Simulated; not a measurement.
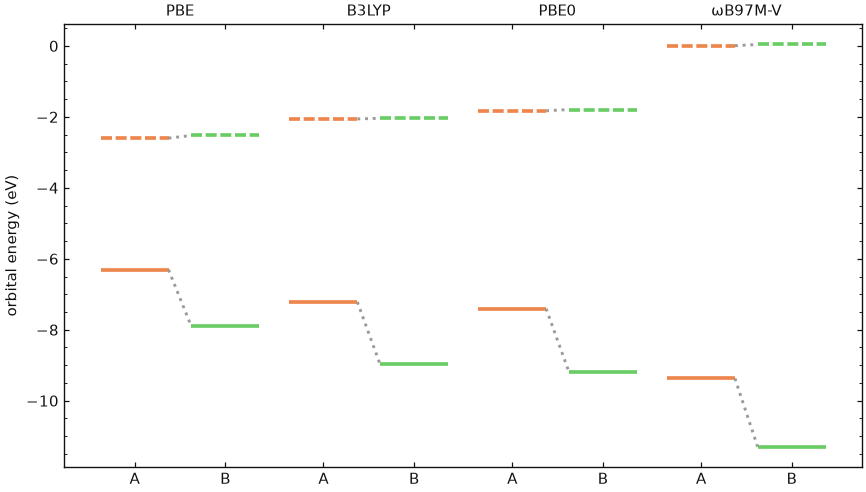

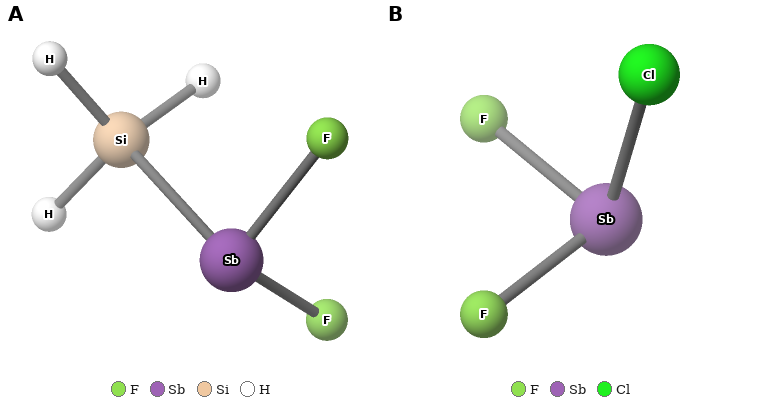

One change: A, SiSbH₃F₂ (SMILES [F][Sb]([F])[SiH3]), becomes B, SbClF₂ (SMILES [F][Sb]([F])[Cl]). SiH₃ on Sb is replaced by Cl. HOMO (solid) and LUMO (dashed) computed in def2-TZVPP at PBE0-D4/def2-TZVP geometries, both minima by their frequencies, gas phase. Empty levels above zero depend strongly on the basis.

### What does the change do to HOMO and LUMO?

PBE: the HOMO falls by 1.59 eV, the LUMO rises by 0.07 eV, and the separation goes from 3.71 to 5.37 eV. B3LYP: the HOMO falls by 1.75 eV, the LUMO rises by 0.02 eV, and the separation goes from 5.16 to 6.93 eV. PBE0: the HOMO falls by 1.77 eV, the LUMO rises by 0.04 eV, and the separation goes from 5.58 to 7.39 eV. ωB97M-V: the HOMO falls by 1.92 eV, the LUMO rises by 0.03 eV, and the separation goes from 9.38 to 11.34 eV.

### Do the functionals agree on the effect?

They agree on the direction for both levels; the HOMO shift lies between −1.92 and −1.59 eV and the LUMO shift between 0.02 and 0.07 eV, while the separations themselves differ by up to 6.0 eV between functionals.

Known limits of this run: core potentials past krypton; spin-orbit coupling is left out, and with Sb it can shift these values.
